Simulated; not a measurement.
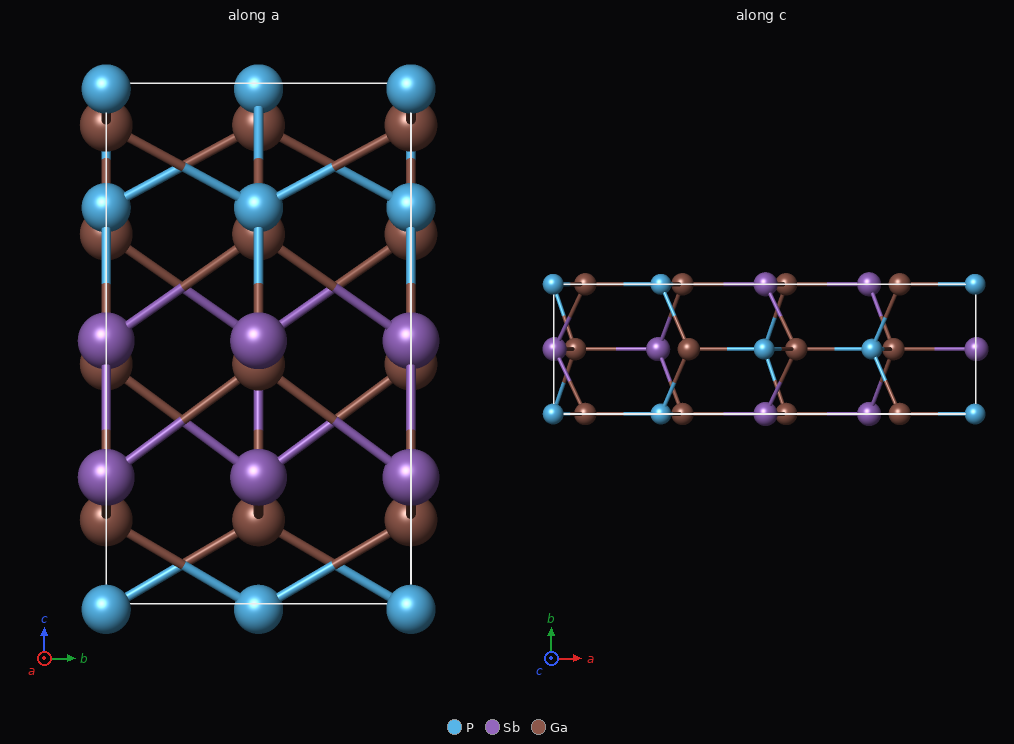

Drawn in the ball-and-stick manner and seen along the a axis and along the c axis. The parallelepiped is the conventional unit cell.

Ga$_{2}$SbP, space group Cm (No. 8), a = 13.53 Å, b = 4.09 Å, c = 7.10 Å, α = 90.00°, β = 100.05°, γ = 90.00°.

The numbers come from difference of finished runs, DFT, HSE06, plane waves, PAW, using plane-wave cutoff 420 eV.

### Does it come out as a metal, or with a gap?

A semiconductor at this level, with a gap of 1.08 eV.

Source of the structure: a structure type filled with these elements by a generator (whether the compound takes this form wasn't checked). Earlier steps of the study, as a rule a relaxation of our own, may have changed the cell and positions, so they can lie some per cent off the listed ones. It went into a calculation with the program.
